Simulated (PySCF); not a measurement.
SnF4: frequency calculation

SnF4, SMILES [F][Sn]([F])([F])[F], computed with HF/SBKJC, RHF, core potentials sbkjc (PySCF 2.14.0).

The geometry was optimised with HF/SBKJC symmetrised.

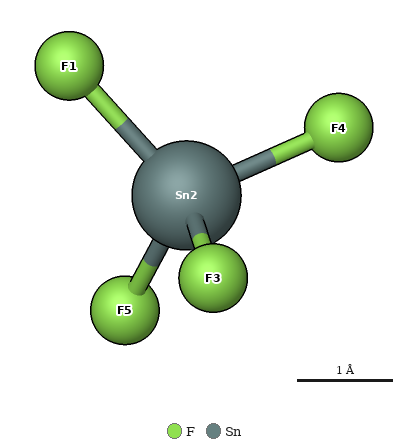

The structure as given in the input (ball-and-stick view, seen at a tilt; atoms are numbered from 1 in the order of the input). Sticks mark near contacts. Bond lengths as drawn: F–Sn 1.86 Å.

Summary

| quantity | value |
| --- | --- |
| outcome | converged |
| total energy | −98.773673 hartree |
| basis functions | 40 |
| HOMO | −18.17 eV |
| LUMO | −0.76 eV |
| zero-point energy | 0.008317 hartree |
| dipole moment | 0.00 D |
| wavenumbers, lowest and highest | 158 and 688 cm⁻¹ |
| hardware | 1 thread of Intel Xeon @ 2.50GHz (Skylake/Cascade Lake), 189 GiB of memory available, shared host |
| wall time | 22 s |
| peak memory | 0.14 GiB |

Remarks

Further notes kept with the run: symmetry number missed.

Input file (calc.py)
```python
import numpy
from pyscf import gto, scf, symm
from pyscf.hessian import thermo

system = gto.M(
    atom='start.xyz',
    ecp='sbkjc',
    basis='sbkjc',
    max_memory=1860,
    verbose=3,
)

calc0 = scf.RHF(system)
calc0.kernel()

e_tot = calc0.e_tot
print('Final energy', e_tot)
hess = calc0.Hessian().kernel()
modes = thermo.harmonic_analysis(system, hess)
print('frequencies (1/cm)', numpy.round(modes['freq_wavenumber'], 1))
symm.geom.TOLERANCE = 1e-3  # for the symmetry number
th = thermo.thermo(calc0, modes['freq_au'], 500, 101325)
thermo.dump_thermo(system, th)
```

File start.xyz
```
5
F4Sn
F      0.130388    -0.857100     1.640167
Sn     0.000004    -0.000002    -0.000006
F     -1.302692     1.317647     0.092562
F     -0.459814    -1.233308    -1.307399
F      1.632091     0.772771    -0.425290
```

Launch command:
```bash
OMP_NUM_THREADS=1 python calc.py
```

The program's output
```
converged SCF energy = -98.7736730571811
Final energy -98.77367305718113
frequencies (1/cm) [157.9 157.9 212.  212.  212.  636.  687.6 687.6 687.7]
temperature 500.0000 [K]
pressure 101325.00 [Pa]
Rotational constants [GHz] 2.89845 2.89835 2.89822
Symmetry number 3
Zero-point energy (ZPE) 0.00832 [Eh]   21835.831 [J/mol]
                           tot       elec      trans        rot        vib
Entropy [J/mol/K]       378.976      0.000    185.237    110.204     83.535
Cv [J/mol/K]             89.990      0.000     12.472     12.472     65.047
Cp [J/mol/K]             98.305      0.000     20.786     12.472     65.047
Internal energy [J/mol]                      6235.845   6235.845  42868.493
Internal energy [Eh]   -98.75260  -98.77367
Enthalpy [J/mol]                            10393.075   6235.845  42868.493
Enthalpy [Eh]          -98.75101
Gibbs free energy [J/mol]                  -82225.296 -48866.258   1101.123
Gibbs free energy [Eh] -98.82318
```

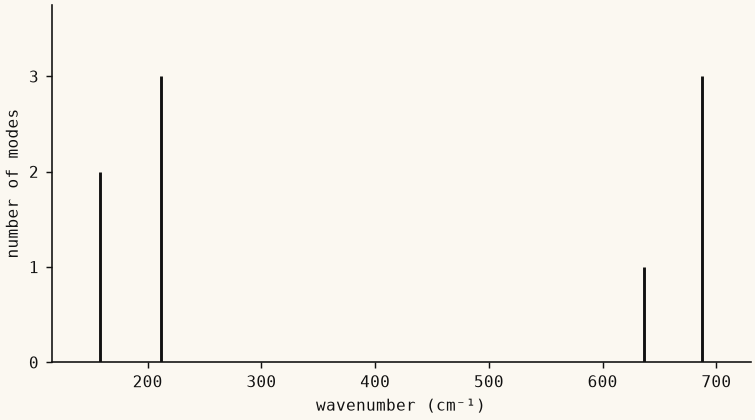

Harmonic vibrational wavenumbers from the force constants; neighbouring modes closer than 3 cm⁻¹ are counted in one stick. 9 modes from 158 to 688 cm⁻¹, none imaginary.

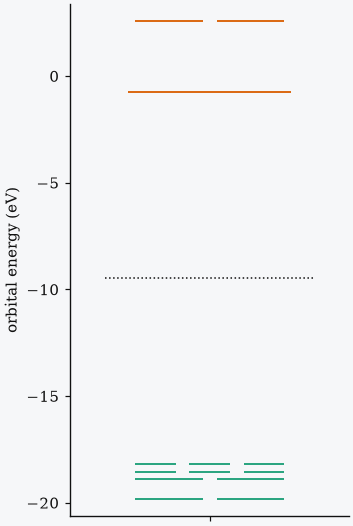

Orbital energies near the frontier; the dotted line parts filled from empty levels, and levels within 0.02 eV of each other stand side by side. Highest filled −18.17 eV, lowest empty −0.76 eV, 17.41 eV apart.
